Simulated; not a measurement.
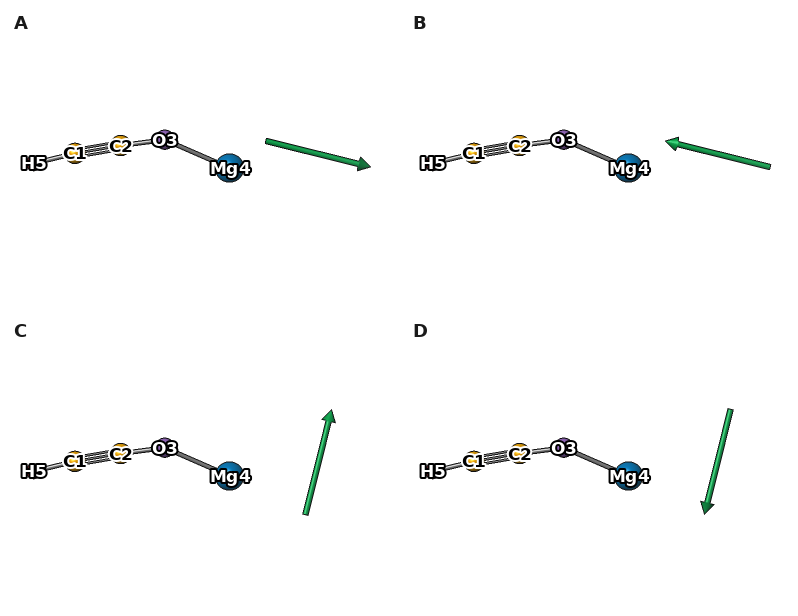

The same molecule four times, each with an arrow. Charge 0, doublet. Geometry: atoms displaced at random (about 0.13 Å) from a stationary point of GFN2-xTB. Method: UKS r2SCAN0-D4/def2-TZVPP.

Which arrow points along the dipole moment, from the negative to the positive end?

Answer. A. The dipole moment is 5.71 D; it points from the side of H5 to the side of Mg4 (the outermost atoms at the two ends).

Timing: the r2SCAN0-D4/def2-TZVPP run behind this (5 atoms in its input) took 3.5 s on 8 threads (processor not recorded). The program was a development build.
